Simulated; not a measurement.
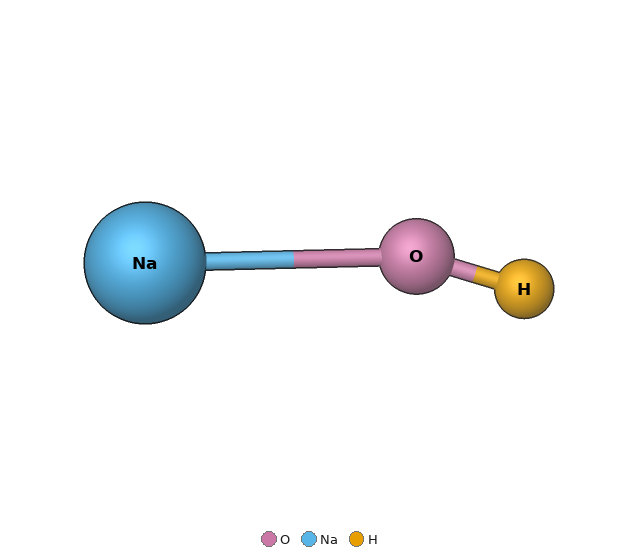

Geometry: atoms displaced at random (about 0.07 Å) from a stationary point of GFN2-xTB. Method: RKS PBE0-D4/def2-TZVPP.

Predict the main results.

The species is HNaO (`[OH][Na]`).
- dipole moment: 6.31 D
- HOMO energy (Kohn–Sham orbital): −5.23 eV
- LUMO energy (Kohn–Sham orbital): −1.20 eV
- HOMO–LUMO gap: 4.03 eV

The PBE0-D4/def2-TZVPP run behind this (3 atoms in its input) took 0.35 s of wall time on 4 threads (processor not recorded). The program was a development build.
